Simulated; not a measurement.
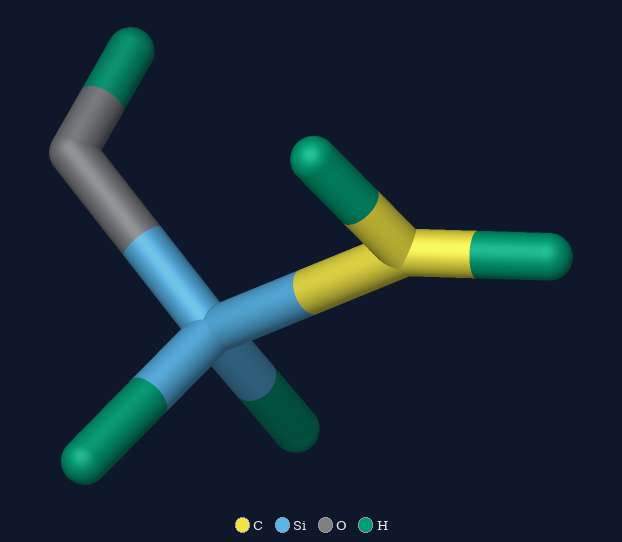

Charge 0, doublet. Geometry: moved along internal coordinates away from the minimum. Method: UKS PBE0-D4/def2-TZVPP.

Question: What is the dispersion correction?

Answer: −9.5 kJ/mol.

Question: What is the ⟨S²⟩ of the determinant?

Answer: 0.755.

Time and hardware: the PBE0-D4/def2-TZVPP run behind this (8 atoms in its input) took 8.5 s of wall time on 4 threads (processor not recorded). The program was a development build.
